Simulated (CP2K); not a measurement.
**C3H4O (methylketene): PBE/cc-pVDZ**

What is the vertical ionisation energy of C3H4O (methylketene) at PBE/cc-pVDZ? 

Program for the calculation: CP2K 2026.2.

2 further runs of the same task are left out: 1 that didn't finish, 1 set aside as unsound or not needed.

## Step 1: Starting point

The species is C3H4O (8 atoms), meant as a singlet with charge 0. As SMILES, `CC=C=O`. Geometry: relaxed at PBE0-D4/def2-TZVP.

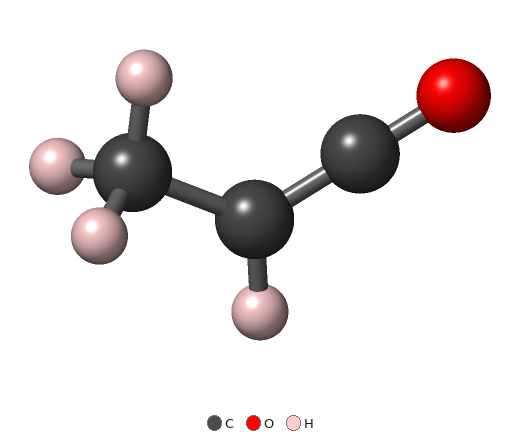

The structure, seen from a chosen angle (carbon dark grey, oxygen red, hydrogen pink).

## Step 2: The energy at PBE/cc-pVDZ

The input, calc.inp:

```
&GLOBAL
  PROJECT calc
  RUN_TYPE ENERGY
  PRINT_LEVEL MEDIUM
&END

&FORCE_EVAL
  METHOD Quickstep
  &DFT
    BASIS_SET_FILE_NAME ./cc_pvdz.basis
    POTENTIAL_FILE_NAME POTENTIAL
    CHARGE 0
    MULTIPLICITY 1
    &QS
      METHOD GAPW
      EPS_DEFAULT 1.0E-10
    &END
    &MGRID
      CUTOFF 280
      REL_CUTOFF 50
      NGRIDS 4
    &END
    &POISSON
      PERIODIC NONE
      POISSON_SOLVER MULTIPOLE
    &END
    &SCF
      SCF_GUESS ATOMIC
      EPS_SCF 1.0E-07
      MAX_SCF 100
      ADDED_MOS 10
      &DIAGONALIZATION
        ALGORITHM STANDARD
      &END
      &MIXING
        METHOD BROYDEN_MIXING
        ALPHA 0.3
        NBUFFER 4
      &END
    &END
    &XC
      &XC_FUNCTIONAL
        &GGA_X_PBE
        &END
        &GGA_C_PBE
        &END
      &END
    &END
    &PRINT
      &MOMENTS
        PERIODIC F
        REFERENCE COM
        MAX_MOMENT 1
      &END
      &MO ON
        ENERGIES T
        OCCUPATION_NUMBERS T
        NDIGITS 6
        &EACH
          QS_SCF 0
        &END
        ADD_LAST NUMERIC
      &END
      &LOWDIN ON
      &END
      &HIRSHFELD OFF
      &END
    &END
  &END
  &SUBSYS
    &CELL
      ABC [angstrom] 10.5 9.8 8.7
      PERIODIC NONE
    &END
    &COORD
      C      4.300335     5.713235     4.223615
      C      4.740625     4.352465     4.682035
      C      5.950225     3.888385     4.504645
      O      7.024135     3.478755     4.346205
      H      3.475865     5.640035     3.509525
      H      3.961095     6.321245     5.066375
      H      5.114955     6.249085     3.735305
      H      4.053525     3.686005     5.190475
    &END
    &KIND C
      BASIS_SET cc-pVDZ
      POTENTIAL ALL
      LEBEDEV_GRID 194
      RADIAL_GRID 100
    &END
    &KIND O
      BASIS_SET cc-pVDZ
      POTENTIAL ALL
      LEBEDEV_GRID 194
      RADIAL_GRID 100
    &END
    &KIND H
      BASIS_SET cc-pVDZ
      POTENTIAL ALL
      LEBEDEV_GRID 194
      RADIAL_GRID 100
    &END
  &END
&END
```

Run with:

```sh
$ OMP_NUM_THREADS=1 cp2k.psmp -i calc.inp > calc.out 2>&1
```

What it wrote:

```text
CP2K| version string:                                       CP2K version 2026.2
[...]
 GLOBAL| Method name                                                        CP2K
[...]
 GLOBAL| Run type                                                         ENERGY
[...]
 DFT| Spin restricted Kohn-Sham (RKS) calculation                            RKS
 DFT| Multiplicity                                                             1
[...]
 DFT| Charge                                                                   0
[...]
 FUNCTIONAL| GGA_X_PBE:
[...]
 FUNCTIONAL| GGA_C_PBE:
[...]
 QS| Method:                                                                GAPW
[...]
 QS| Density cutoff [a.u.]:                                                140.0
[...]
 QS| Relative density cutoff [a.u.]:                                        25.0
[...]
                             - Atoms:                                          8
[...]
                             - Spherical basis functions:                     76
[...]
 Number of electrons:                                                         30
[...]
     1 NoMix/Diag. 0.30E+00    0.8     0.80950682      -192.3560041738 -1.92E+02
[...]
    27 Broy./Diag. 0.30E+00    1.0     0.00000004      -191.6912390982 -3.55E-07
  *** SCF run converged in    27 steps ***
[...]
  Overlap energy of the core charge distribution:               0.00001808743471
  Self energy of the core charge distribution:               -165.89025592049973
  Core Hamiltonian energy:                                    -26.44776595336198
  Hartree energy:                                              58.91977154587268
  Exchange-correlation energy:                                -10.56171577418548
[...]
                     Mulliken Population Analysis
 #  Atom  Element  Kind  Atomic population                           Net charge
       1     C        1          5.989529                              0.010471
       2     C        1          6.230234                             -0.230234
       3     C        1          5.883062                              0.116938
       4     O        2          8.067463                             -0.067463
       5     H        3          0.950547                              0.049453
       6     H        3          0.950864                              0.049136
       7     H        3          0.970170                              0.029830
       8     H        3          0.958132                              0.041868
 # Total charge                             30.000000                 -0.000000
[...]
  Dipole moment [Debye]
    X= -0.1312184E+01 Y=  0.6692970E+00 Z=  0.1203382E+00  Total=      1.4779267
 ENERGY| Total FORCE_EVAL ( QS ) energy [hartree]           -191.691239098152721
[...]
```

Run time: 26 s. Hardware: 1 thread of Arm Neoverse V1, shared host; peak memory 0.68 GiB.

## Step 3: The doublet cation

The input, mol.inp:

```
&GLOBAL
    PROJECT mol
    RUN_TYPE ENERGY
    PRINT_LEVEL MEDIUM
&END GLOBAL
&FORCE_EVAL
    METHOD QUICKSTEP
    &DFT
        BASIS_SET_FILE_NAME ./cc_pvdz.basis
        POTENTIAL_FILE_NAME POTENTIAL
        CHARGE 1
        MULTIPLICITY 2
        UNRESTRICTED_KOHN_SHAM T
        &QS
            METHOD GAPW
            EPS_DEFAULT 1.0E-10
        &END QS
        &MGRID
            CUTOFF 280
            REL_CUTOFF 50
            NGRIDS 4
        &END MGRID
        &POISSON
            PERIODIC NONE
            POISSON_SOLVER MULTIPOLE
        &END POISSON
        &SCF
            SCF_GUESS ATOMIC
            EPS_SCF 1.0E-06
            MAX_SCF 40
            &OT
                MINIMIZER DIIS
                PRECONDITIONER FULL_ALL
            &END OT
            &OUTER_SCF
                EPS_SCF 1.0E-06
                MAX_SCF 8
            &END OUTER_SCF
        &END SCF
        &XC
            &XC_FUNCTIONAL
                &GGA_X_PBE
                &END GGA_X_PBE
                &GGA_C_PBE
                &END GGA_C_PBE
            &END XC_FUNCTIONAL
        &END XC
        &PRINT
            &MOMENTS
                PERIODIC F
                REFERENCE COM
                MAX_MOMENT 1
            &END MOMENTS
            &MO_CUBES
                NLUMO 1
                NHOMO -1
                WRITE_CUBE F
            &END MO_CUBES
            &LOWDIN ON
            &END LOWDIN
            &HIRSHFELD OFF
            &END HIRSHFELD
        &END PRINT
    &END DFT
    &SUBSYS
        &CELL
            ABC 10.5 9.8 8.7
            PERIODIC NONE
        &END CELL
        &COORD
            UNIT bohr
            C     -0.9963770     1.5062629    -0.3470671
            C     -0.1643495    -1.0652197     0.5192212
            C      2.1214632    -1.9422038     0.1840026
            O      4.1508590    -2.7162923    -0.1154056
            H     -2.5543995     1.3679349    -1.6965016
            H     -1.6374477     2.6552353     1.2455185
            H      0.5430317     2.5188726    -1.2698393
            H     -1.4627803    -2.3246466     1.4800335
        &END COORD
        &TOPOLOGY
            &CENTER_COORDINATES
            &END CENTER_COORDINATES
        &END TOPOLOGY
        &KIND C
            BASIS_SET cc-pVDZ
            POTENTIAL ALL
            LEBEDEV_GRID 194
            RADIAL_GRID 100
        &END KIND
        &KIND O
            BASIS_SET cc-pVDZ
            POTENTIAL ALL
            LEBEDEV_GRID 194
            RADIAL_GRID 100
        &END KIND
        &KIND H
            BASIS_SET cc-pVDZ
            POTENTIAL ALL
            LEBEDEV_GRID 194
            RADIAL_GRID 100
        &END KIND
    &END SUBSYS
&END FORCE_EVAL
```

Run with:

```sh
$ OMP_NUM_THREADS=1 cp2k.psmp -i mol.inp > mol.out 2>&1
```

What it wrote (excerpt; [...] marks lines left out):

```text
CP2K| version string:                                       CP2K version 2026.2
[...]
 GLOBAL| Method name                                                        CP2K
[...]
 GLOBAL| Run type                                                         ENERGY
[...]
 DFT| Spin unrestricted (spin-polarized) Kohn-Sham calculation               UKS
 DFT| Multiplicity                                                             2
[...]
 DFT| Charge                                                                   1
[...]
 FUNCTIONAL| GGA_X_PBE:
[...]
 FUNCTIONAL| GGA_C_PBE:
[...]
 QS| Method:                                                                GAPW
[...]
 QS| Density cutoff [a.u.]:                                                140.0
[...]
 QS| Relative density cutoff [a.u.]:                                        25.0
[...]
                             - Atoms:                                          8
[...]
                             - Spherical basis functions:                     76
[...]
 Number of electrons:                                                         15
[...]
     1 OT DIIS     0.15E+00    1.6     0.29859546      -173.7478341481 -1.74E+02
[...]
    17 OT DIIS     0.15E+00    1.6     0.00000063      -191.3702518757 -1.16E-09
  *** SCF run converged in    17 steps ***
[...]
  Overlap energy of the core charge distribution:               0.00001808743687
  Self energy of the core charge distribution:               -165.89025592049973
  Core Hamiltonian energy:                                    -26.90423812363716
  Hartree energy:                                              59.36507493518982
  Exchange-correlation energy:                                -10.21429830480207
[...]
                     Mulliken Population Analysis
 #  Atom  Element  Kind  Atomic population (alpha,beta) Net charge  Spin moment
       1     C        1         2.999562     2.999829     0.000609    -0.000268
       2     C        1         3.306162     2.718609    -0.024772     0.587553
       3     C        1         2.884969     2.814068     0.300963     0.070900
       4     O        2         4.061522     3.794097     0.144382     0.267425
       5     H        3         0.447022     0.397593     0.155385     0.049429
[...]
  Dipole moment [Debye]
    X= -0.2679843E+01 Y=  0.9420700E+00 Z=  0.4327848E+00  Total=      2.8733880
[...]
 HOMO - LUMO gap [eV] :    3.216745
 ENERGY| Total FORCE_EVAL ( QS ) energy [hartree]           -191.370251875747357
[...]
```

It took 99 s on 1 thread of Arm Neoverse V1, shared host; peak memory 0.6 GiB.

## Step 4: What came out

At PBE/cc-pVDZ:

| quantity | value |
| --- | --- |
| singlet C3H4O: total energy | -191.69124 Eh |
| singlet C3H4O: dipole moment | 1.48 D |
| singlet C3H4O: HOMO energy | -5.08 eV |
| singlet C3H4O: LUMO energy | -1.66 eV |
| singlet C3H4O: HOMO–LUMO gap | 3.42 eV |
| doublet cation: total energy | -191.37025 Eh |
| doublet cation: HOMO energy (highest over α and β) | -13.58 eV |
| doublet cation: LUMO energy (lowest over α and β) | -12.34 eV |
| doublet cation: ⟨S²⟩ | 0.753 |
| vertical ionisation energy (to the doublet cation) | 8.735 eV |

What this shows: Removing an electron at fixed nuclei costs 8.73 eV (201 kcal/mol). The negative HOMO energy of the first species, 5.08 eV, lies 3.65 eV below that difference.
